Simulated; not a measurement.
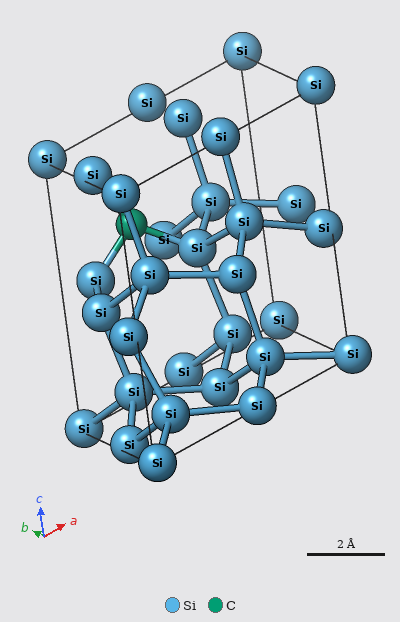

Figure 1. The input geometry (ball-and-stick view of the cell of the calculation, seen at an oblique angle).

Si$_{16}$C: nudged elastic band (part 1 of 3)

Si$_{16}$C (defect cell, 17 atoms in the cell), computed with DFT PBE-D3(BJ), scalar-relativistic, plane waves, PAW, spin-polarised.

The run did not end well. It belongs to a series of runs on one base structure; here: band between the two ends.

**What the program printed**
```
Warning: neb: disabling space-group detection — the band's intermediate images generally break the endpoint symmetry, so no spatial operation reduces the k-mesh or symmetrises the density, except that a semilocal band can use its path's symmetry ahead of convergence; time reversal is kept, so that k and −k are solved as one point where they differ and the mesh holds both, and exact exchange and, on two spinor components, a DFT+U term hold to it where the run has them: on two components no moment then forms, and a state that bears one, which a typed moment (crystal.atoms[].spin; refused beside efield: under a hybrid functional) reaches, can lie lower, under hf by electronvolts; crystal.symmetry.detect: false (a key that needs symmetry detection or time reversal refuses this as the deck is read) with time_reversal: false beside it drops time reversal too
Warning: between the path's two end points as given, atom 16 moves 5.005 Å, but a periodic copy of its final position lies 4.057 Å from its initial position (atoms with a nearer copy: 1). The path is placed between the positions as given. If the final geometry was wrapped back into the cell, it goes the long way round and its barrier is wrong: give each position of final_atoms that was wrapped, be it another atom's, in the copy that is meant, in a crystal or on a slab the one nearest to the atom's initial position, of atoms alone in their cell the one beside the others as in crystal.atoms, all in one place with crystal.atoms. If the atom really moves that far, or all atoms stand shifted by as much, ignore this warning
Engine: dft, x86_64-unknown-linux-gnu
Pseudopotentials: kind: paw
Pseudopotential: Si, paw, valence charge 4, recommended cutoff 420 eV (normal), Si.paw
Pseudopotential: C, paw, valence charge 4, recommended cutoff 420 eV (normal), C.paw
Functional definition: PBE
  parameter kappa = 0.804
  parameter beta = 0.06672455060314922
  exchange = pbe_x(kappa = kappa, mu = beta*pi^2/3)
  correlation = pbe_c(beta = beta)
parallel-image band execution: 2 concurrent image workers
NEB image 0
Crystal: 17 atoms, lattice volume = 320.206 Å³
Basis set: ecut = 420 eV, 6231 PW (Γ), exchange–correlation on 108×108×108 points (8 copies of the dense FFT grid, shifted against one another)
Bands: 51, of which v1, the nominal top of the filled ones, is band 34 counted from 1 (33 counted from 0)
Symmetry: 1 space group operations
k-points: 8
Non-local potential: Si, projectors of the file, l = 0: 2, l = 1: 2, l = 2: 2
Non-local potential: C, projectors of the file, l = 0: 2, l = 1: 2, l = 2: 1
PAW form: soft (Blöchl's): semilocal exchange-correlation on the pseudo side does not see the compensation charge
PAW one-centre angular grid: Si, 110 points (default); XC on 64 Gauss nodes
PAW one-centre angular grid: C, 110 points (default); XC on 64 Gauss nodes
Initial density: superposition of atomic densities (chi_scale 0.1, normalization cell, long waves kept (reshape's long-wave potential 0.13 eV rms))
Initial wavefunctions: pseudopotential atomic-orbital guess
Functional: x = pbe(κ = 0.804, μ = 0.2195149727645171), c = pbe(β = 0.06672455060314922)
SCF iter   1: F=—  HF=-10427.214433 eV  |F-HF|=—  |Δ(HF+E_count)|=         —  Δρ=2.87e-2 (↑2.87e-2 ↓2.87e-2)  dr2=1.24e1  dr2_m=0.00e0  M=0.000 μB ∫|m|=0.000 μB  β_m=0.30  ethr=3.10e-3  ⟨swp⟩=8.1  Hψ=2153  notcnv=0  defer=16
preconditioner: auto → Kerker (q_TF=auto, 2.107 Å⁻¹)  [metal: Δε(μ)=0.018 eV  Ē_g=8.303 eV  σ=0.020 eV  W_gap=0.47  n_scr=58 (ndim 8)  ℏωp=17.1 eV  f_vac=0.000  D(μ)=11.60/eV (n_scr^D=88)]
spin=Collinear: Kerker preconditioning applied to the charge; magnetization (m = ρ↑ − ρ↓) channel mixes plain (no charge-response kernel on spin).
SCF iter   2: F=—  HF=-10425.638139 eV  |F-HF|=—  |Δ(HF+E_count)|=    1.58e0  Δρ=1.98e-2 (↑1.98e-2 ↓1.98e-2)  dr2=5.53e0  dr2_m=0.00e0  M=0.000 μB ∫|m|=0.000 μB  β_m=0.58  ethr=3.10e-3  ⟨swp⟩=2.4  Hψ=782  notcnv=0  defer=56
preconditioner: auto → Resta (q_TF=auto, 2.107 Å⁻¹)  ε∞=5.3  [insulator: Δε(μ)=0.314 eV  Ē_g=8.210 eV  σ=0.020 eV  W_gap=1.00  n_scr=58 (ndim 8)  ℏωp=17.1 eV  f_vac=0.000  D(μ)=0.00/eV (n_scr^D=0)  ε∞_Penn≈5.3]
spin=Collinear: Resta preconditioning applied to the charge; magnetization (m = ρ↑ − ρ↓) channel mixes plain (no charge-response kernel on spin).
SCF iter   3: F=—  HF=-10424.366792 eV  |F-HF|=—  |Δ(HF+E_count)|=    1.27e0  Δρ=5.16e-3 (↑5.16e-3 ↓5.16e-3)  dr2=5.03e-1  dr2_m=0.00e0  M=0.000 μB ∫|m|=0.000 μB  β_m=0.63  ethr=3.10e-3  ⟨swp⟩=2.4  Hψ=670  notcnv=0  defer=56
SCF iter   4: F=—  HF=-10424.292076 eV  |F-HF|=—  |Δ(HF+E_count)|=   7.47e-2  Δρ=1.22e-3 (↑1.22e-3 ↓1.22e-3)  dr2=2.12e-2  dr2_m=0.00e0  M=0.000 μB ∫|m|=0.000 μB  β_m=0.82  ethr=7.39e-4  ⟨swp⟩=2.2  Hψ=658  notcnv=0  defer=78
SCF iter   5: F=—  HF=-10424.308925 eV  |F-HF|=—  |Δ(HF+E_count)|=   1.68e-2  Δρ=2.63e-4 (↑2.63e-4 ↓2.63e-4)  dr2=1.62e-3  dr2_m=0.00e0  M=0.000 μB ∫|m|=0.000 μB  β_m=0.88  ethr=3.12e-5  ⟨swp⟩=3.0  Hψ=664  notcnv=0  defer=79
SCF iter   6: F=—  HF=-10424.310322 eV  |F-HF|=—  |Δ(HF+E_count)|=   1.40e-3  Δρ=5.89e-5 (↑5.89e-5 ↓5.89e-5)  dr2=5.42e-5  dr2_m=0.00e0  M=0.000 μB ∫|m|=0.000 μB  β_m=0.93  ethr=2.39e-6  ⟨swp⟩=2.0  Hψ=635  notcnv=0  defer=79
SCF iter   7: F=—  HF=-10424.310375 eV  |F-HF|=—  |Δ(HF+E_count)|=   5.28e-5  Δρ=1.30e-5 (↑1.30e-5 ↓1.30e-5)  dr2=3.02e-6  dr2_m=0.00e0  M=0.000 μB ∫|m|=0.000 μB  β_m=0.97  ethr=7.97e-8  ⟨swp⟩=2.0  Hψ=646  notcnv=0  defer=79
SCF iter   8: F=—  HF=-10424.310379 eV  |F-HF|=—  |Δ(HF+E_count)|=   3.80e-6  Δρ=3.41e-6 (↑3.41e-6 ↓3.41e-6)  dr2=2.63e-7  dr2_m=0.00e0  M=0.000 μB ∫|m|=0.000 μB  β_m=0.98  ethr=4.44e-9  ⟨swp⟩=2.0  Hψ=599  notcnv=0  defer=79
SCF iter   9: F=-10424.310379 eV  HF=-10424.310379 eV  |F-HF|=5.92e-9  |Δ(HF+E_count)|=   2.68e-7  Δρ=1.01e-6 (↑1.01e-6 ↓1.01e-6)  dr2=3.32e-8  dr2_m=0.00e0  M=0.000 μB ∫|m|=0.000 μB  ethr=1.47e-10  ⟨swp⟩=4.0  Hψ=1226  notcnv=0
SCF 1 converged in 9 iterations: F = -10424.310379 eV  dr2 = 3.32e-8
  greatest PAW one-centre occupation: 0.673 electrons in one spin orbital (limit 2), on the C atom at site 16 (counted from 0), in its partial waves of l = 0
NSCF: frozen V_eff on 8 k-points
NEB image 6
SCF iter   1: F=—  HF=-10427.341171 eV  |F-HF|=—  |Δ(HF+E_count)|=         —  Δρ=2.92e-2 (↑2.92e-2 ↓2.92e-2)  dr2=1.28e1  dr2_m=0.00e0  M=0.000 μB ∫|m|=0.000 μB  β_m=0.30  ethr=3.10e-3  ⟨swp⟩=8.2  Hψ=2166  notcnv=0  defer=15
preconditioner: auto → Resta (q_TF=auto, 2.107 Å⁻¹)  ε∞=5.2  [insulator: Δε(μ)=0.187 eV  Ē_g=8.308 eV  σ=0.020 eV  W_gap=1.00  n_scr=58 (ndim 8)  ℏωp=17.1 eV  f_vac=0.000  D(μ)=0.00/eV (n_scr^D=0)  ε∞_Penn≈5.2]
spin=Collinear: Resta preconditioning applied to the charge; magnetization (m = ρ↑ − ρ↓) channel mixes plain (no charge-response kernel on spin).
SCF iter   2: F=—  HF=-10425.443038 eV  |F-HF|=—  |Δ(HF+E_count)|=    1.90e0  Δρ=1.88e-2 (↑1.88e-2 ↓1.88e-2)  dr2=4.63e0  dr2_m=0.00e0  M=0.000 μB ∫|m|=0.000 μB  β_m=0.50  ethr=3.10e-3  ⟨swp⟩=2.6  Hψ=803  notcnv=0  defer=63
preconditioner: auto → Kerker (q_TF=auto, 2.107 Å⁻¹)  [metal: Δε(μ)=0.006 eV  Ē_g=8.189 eV  σ=0.020 eV  W_gap=0.18  n_scr=58 (ndim 8)  ℏωp=17.1 eV  f_vac=0.000  D(μ)=17.90/eV (n_scr^D=168)]
spin=Collinear: Kerker preconditioning applied to the charge; magnetization (m = ρ↑ − ρ↓) channel mixes plain (no charge-response kernel on spin).
SCF iter   3: F=—  HF=-10424.445159 eV  |F-HF|=—  |Δ(HF+E_count)|=   9.98e-1  Δρ=7.19e-3 (↑7.19e-3 ↓7.19e-3)  dr2=7.82e-1  dr2_m=0.00e0  M=0.000 μB ∫|m|=0.000 μB  β_m=0.65  ethr=3.10e-3  ⟨swp⟩=2.2  Hψ=644  notcnv=0  defer=63
SCF iter   4: F=—  HF=-10424.290554 eV  |F-HF|=—  |Δ(HF+E_count)|=   1.55e-1  Δρ=1.31e-3 (↑1.31e-3 ↓1.31e-3)  dr2=3.53e-2  dr2_m=0.00e0  M=0.000 μB ∫|m|=0.000 μB  β_m=0.82  ethr=1.15e-3  ⟨swp⟩=3.2  Hψ=666  notcnv=0  defer=77
SCF iter   5: F=—  HF=-10424.304853 eV  |F-HF|=—  |Δ(HF+E_count)|=   1.43e-2  Δρ=3.07e-4 (↑3.07e-4 ↓3.07e-4)  dr2=1.93e-3  dr2_m=0.00e0  M=0.000 μB ∫|m|=0.000 μB  β_m=0.91  ethr=5.19e-5  ⟨swp⟩=2.0  Hψ=558  notcnv=0  defer=77
SCF iter   6: F=—  HF=-10424.306399 eV  |F-HF|=—  |Δ(HF+E_count)|=   1.55e-3  Δρ=7.43e-5 (↑7.43e-5 ↓7.43e-5)  dr2=9.65e-5  dr2_m=0.00e0  M=0.000 μB ∫|m|=0.000 μB  β_m=0.96  ethr=2.84e-6  ⟨swp⟩=2.0  Hψ=714  notcnv=0  defer=77
SCF iter   7: F=—  HF=-10424.306423 eV  |F-HF|=—  |Δ(HF+E_count)|=   2.44e-5  Δρ=1.80e-5 (↑1.80e-5 ↓1.80e-5)  dr2=9.92e-6  dr2_m=0.00e0  M=0.000 μB ∫|m|=0.000 μB  β_m=0.98  ethr=1.42e-7  ⟨swp⟩=2.0  Hψ=641  notcnv=0  defer=77
SCF iter   8: F=—  HF=-10424.306428 eV  |F-HF|=—  |Δ(HF+E_count)|=   4.32e-6  Δρ=4.97e-6 (↑4.97e-6 ↓4.97e-6)  dr2=8.49e-7  dr2_m=0.00e0  M=0.000 μB ∫|m|=0.000 μB  β_m=0.99  ethr=1.46e-8  ⟨swp⟩=2.6  Hψ=583  notcnv=0  defer=77
SCF iter   9: F=-10424.306428 eV  HF=-10424.306428 eV  |F-HF|=3.72e-9  |Δ(HF+E_count)|=   3.58e-7  Δρ=1.19e-6 (↑1.19e-6 ↓1.19e-6)  dr2=3.96e-8  dr2_m=0.00e0  M=0.000 μB ∫|m|=0.000 μB  ethr=1.47e-10  ⟨swp⟩=4.0  Hψ=1250  notcnv=0
SCF 2 converged in 9 iterations: F = -10424.306428 eV  dr2 = 3.96e-8
  greatest PAW one-centre occupation: 0.673 electrons in one spin orbital (limit 2), on the Si atom at site 10 (counted from 0), in its partial waves of l = 0
NSCF: frozen V_eff on 8 k-points
[...]
NEB end point (image 0): max|allowed force component| = 2.237e-2 eV/Å (the criterion of neb.relax_end_points is 1.000e-2)
NEB end point (image 6): max|allowed force component| = 3.026e-2 eV/Å (the criterion of neb.relax_end_points is 1.000e-2)
NEB image 1
preconditioner: auto → Resta (q_TF=auto, 2.107 Å⁻¹)  ε∞=5.4  [insulator: Δε(μ)=0.107 eV  Ē_g=8.156 eV  σ=0.020 eV  W_gap=1.00  n_scr=58 (ndim 8)  ℏωp=17.1 eV  f_vac=0.000  D(μ)=0.01/eV (n_scr^D=0)  ε∞_Penn≈5.4]
spin=Collinear: Resta preconditioning applied to the charge; magnetization (m = ρ↑ − ρ↓) channel mixes plain (no charge-response kernel on spin).
WARN: dispersion: an atom stands within reach of a switch of its C6 between two reference coordination numbers of its element: through that C6 alone, e_disp changes by 0.025 eV or more while the distances to its neighbours run over a stretch of 0.05 Å that contains this geometry (sites counted from 0 in the run's list of atoms or, in a supercell that it derives, in that cell's: here a list of 17) — site 7 (Si): coordination number 3.714 (about 3.43 to 4.00 with every neighbour 0.05 Å farther or nearer), switch near 3.404 between the references 3.868 (weight 0.91) and 2.941 (weight 0.09), e_disp changing by some 0.05 eV. This is how the published method behaves, and the energy and the forces stay consistent. Where you compare this geometry's total energy with another's, compare their components.e_disp too, and, where the geometries are yours to choose, keep both on one side of the switch, which a site's coordination number tells: a relaxation that ends in reach of it can search the other side under relax.adjacent_minimum: search, except where no move that the cell, the constraints and the symmetry allow carries the atom there
  greatest PAW one-centre occupation: 0.729 electrons in one spin orbital (limit 2), on the C atom at site 16 (counted from 0), in its partial waves of l = 0
NEB image 2
Initial density: superposition of atomic densities (chi_scale 0.1, normalization cell, long waves kept (reshape's long-wave potential 0.12 eV rms))
preconditioner: auto → Resta (q_TF=auto, 2.107 Å⁻¹)  ε∞=5.5  [insulator: Δε(μ)=0.037 eV  Ē_g=8.093 eV  σ=0.020 eV  W_gap=0.81  n_scr=58 (ndim 8)  ℏωp=17.1 eV  f_vac=0.000  D(μ)=5.97/eV (n_scr^D=26)  ε∞_Penn≈5.5]
spin=Collinear: Resta preconditioning applied to the charge; magnetization (m = ρ↑ − ρ↓) channel mixes plain (no charge-response kernel on spin).
WARN: dispersion: an atom stands within reach of a switch of its C6 between two reference coordination numbers of its element: through that C6 alone, e_disp changes by 0.025 eV or more while the distances to its neighbours run over a stretch of 0.05 Å that contains this geometry (sites counted from 0 in the run's list of atoms or, in a supercell that it derives, in that cell's: here a list of 17) — site 7 (Si): coordination number 3.596 (about 3.40 to 3.80 with every neighbour 0.05 Å farther or nearer), switch near 3.404 between the references 3.868 (weight 0.81) and 2.941 (weight 0.19), e_disp changing by some 0.04 eV. This is how the published method behaves, and the energy and the forces stay consistent. Where you compare this geometry's total energy with another's, compare their components.e_disp too, and, where the geometries are yours to choose, keep both on one side of the switch, which a site's coordination number tells: a relaxation that ends in reach of it can search the other side under relax.adjacent_minimum: search, except where no move that the cell, the constraints and the symmetry allow carries the atom there
  greatest PAW one-centre occupation: 0.720 electrons in one spin orbital (limit 2), on the C atom at site 16 (counted from 0), in its partial waves of l = 0
NEB image 3
preconditioner: auto → Kerker (q_TF=auto, 2.107 Å⁻¹)  [metal: Δε(μ)=0.019 eV  Ē_g=8.059 eV  σ=0.020 eV  W_gap=0.48  n_scr=58 (ndim 8)  ℏωp=17.1 eV  f_vac=0.000  D(μ)=15.63/eV (n_scr^D=136)]
spin=Collinear: Kerker preconditioning applied to the charge; magnetization (m = ρ↑ − ρ↓) channel mixes plain (no charge-response kernel on spin).
preconditioner: auto → Resta (q_TF=auto, 2.107 Å⁻¹)  ε∞=5.5  [insulator: Δε(μ)=0.020 eV  Ē_g=8.031 eV  σ=0.020 eV  W_gap=0.52  n_scr=58 (ndim 8)  ℏωp=17.1 eV  f_vac=0.000  D(μ)=11.30/eV (n_scr^D=88)  ε∞_Penn≈5.5]
spin=Collinear: Resta preconditioning applied to the charge; magnetization (m = ρ↑ − ρ↓) channel mixes plain (no charge-response kernel on spin).
WARN: dispersion: an atom stands within reach of a switch of its C6 between two reference coordination numbers of its element: through that C6 alone, e_disp changes by 0.025 eV or more while the distances to its neighbours run over a stretch of 0.05 Å that contains this geometry (sites counted from 0 in the run's list of atoms or, in a supercell that it derives, in that cell's: here a list of 17) — site 10 (Si): coordination number 3.676 (about 3.49 to 3.86 with every neighbour 0.05 Å farther or nearer), switch near 3.404 between the references 3.868 (weight 0.88) and 2.941 (weight 0.12), e_disp changing by some 0.03 eV. This is how the published method behaves, and the energy and the forces stay consistent. Where you compare this geometry's total energy with another's, compare their components.e_disp too, and, where the geometries are yours to choose, keep both on one side of the switch, which a site's coordination number tells: a relaxation that ends in reach of it can search the other side under relax.adjacent_minimum: search, except where no move that the cell, the constraints and the symmetry allow carries the atom there
  greatest PAW one-centre occupation: 0.713 electrons in one spin orbital (limit 2), on the C atom at site 16 (counted from 0), in its partial waves of l = 0
```

Run time: the PBE-D3(BJ) path search behind this (17 atoms in its input) lasted 16 min of wall time on 2 threads of AMD EPYC 7B13 (Zen 3), with a peak memory of 1.5 GiB. Launch command: `dft run input.yaml --threads 2 --pin off --max-ram 5120MiB --backend cpu --events-out ev --progress --plain --runs-dir out`. The host was shared, so the time is rough. The program was a development build.
